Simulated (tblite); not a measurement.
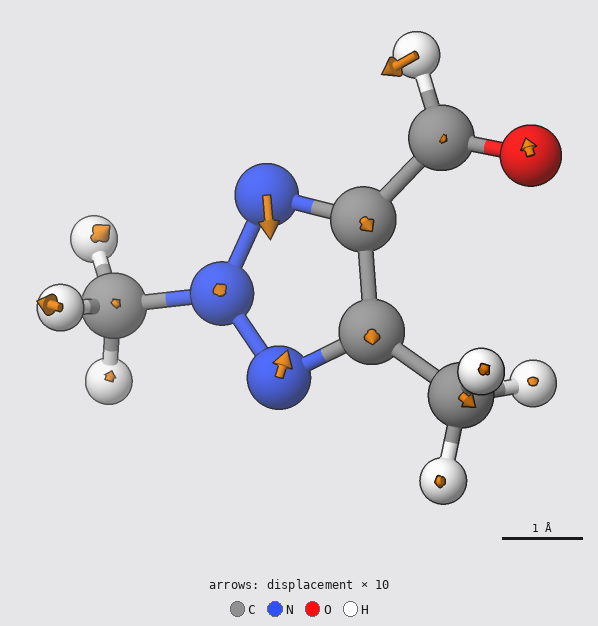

A relaxation of C$_{5}$H$_{7}$N$_{3}$O. The starting structure is drawn; orange arrows show the displacements, 10 times their true length. The two geometries are superimposed by the best rigid fit.

Style: ball-and-stick. Shown at a tilt.

The calculation used GFN2-xTB geometry optimisation, gas phase (tblite). 

What did the optimiser do to the structure, and how much energy did it gain?

Over 29 geometry steps the energy falls by 4.62 kcal/mol. The largest moves after the best rigid fit, 0.059 Å, are those of N and H atoms. Largest moves by element: H 0.059 Å, N 0.058 Å, C 0.026 Å, O 0.025 Å. Among the contacts that change: N–N 1.357 → 1.298 Å, C–N 1.350 → 1.325 Å, C–O 1.226 → 1.207 Å, N–N 1.332 → 1.318 Å. Bond angles that change, for instance: N–N–C 101.5° → 105.0°, N–N–N 117.9° → 115.2°, C–C–H 115.6° → 113.0°.
